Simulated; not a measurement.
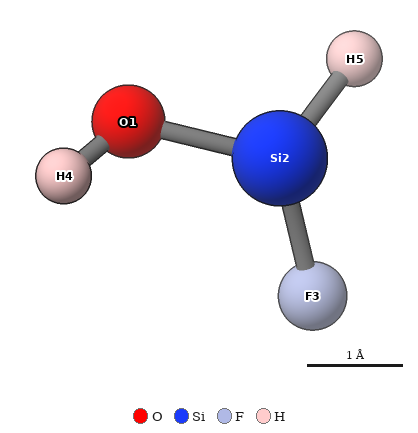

Fig. 1: The input geometry (ball-and-stick view, seen at a tilt; atoms are numbered from 1 in the order of the input).

Run report: SiH₂OF, single-point calculation

SiH₂OF, multiplicity 2, computed with MP2/def2-TZVPP, UHF.

The geometry was optimised with B3LYP/def2-SVP.

### The input
```yaml
crystal:
  periodic: [false, false, false]
  atoms:
    - {symbol: O, position_ang: [-0.847154, -0.155526, -0.954791]}
    - {symbol: Si, position_ang: [0.402166, 0.021808, 0.125762]}
    - {symbol: F, position_ang: [0.153056, -0.927459, 1.433330]}
    - {symbol: H, position_ang: [-1.737111, 0.097307, -0.678912]}
    - {symbol: H, position_ang: [1.616044, -0.485731, -0.589189]}
basis:
  gaussian:
    orbitals: def2-TZVPP
magnetization:
  spin_polarized: true
  initial_magnetization: 1
correlation:
  method: mp2
  frozen_orbitals: {F: 1, H: 0, O: 1, Si: 5}
```

Run on 1 thread of Arm Neoverse V1, 24 GiB of memory available, shared host.

Launched with:
```bash
dft run molecule.yaml --threads 1 --pin off --max-ram 3480MiB --events-out events.jsonl --progress --plain --runs-dir runs
```

### The program's output
```
Functional definition: HF
  name "HF"
  exchange = exact_x
  correlation = 0
809 factors; integrals over basis functions are off by at most 9.4e-4 eV
mean field evaluation 1: about -12637.9400 eV, gradient 3.0e1 eV
mean field evaluation 2: about -12637.9434 eV, gradient 3.0e1 eV
mean field evaluation 4: about -12641.3095 eV, gradient 2.4e0 eV
mean field evaluation 8: about -12641.3975 eV, gradient 2.0e-1 eV
mean field -12641.39842136 eV, -464.5628233374 hartree, gradient 5.4e-6 eV, S^2 0.754576; 0 other end points of the search recorded, 0 dependent functions left out
7 core orbitals not correlated: weight in the atoms' cores, before any rotation towards them, 1.000 or more for the frozen orbitals, at most 0.000 for the correlated occupied ones
reference -12641.39842136 eV, -464.5628233374 hartree; 10, 9 occupied and 115, 116 virtual orbitals, 809 factors
second order -16.11925150 eV of doubles, -0.00000000 eV of singles
Total energy: -12657.51767286 eV, -465.1551949040 hartree
```

### Key numbers

| quantity | value |
| --- | --- |
| outcome | converged |
| total energy | −465.155195 hartree |
| SCF energy | −464.562823 hartree |
| MP2 energy | −465.155195 hartree |
| correlation energy | −0.592372 hartree |
| basis functions | 132 |
| ⟨S²⟩ | 0.755 |
| SCF solution under orbital rotations | stable |
| wall time | 3.3 s |
| peak memory | 0.21 GiB |
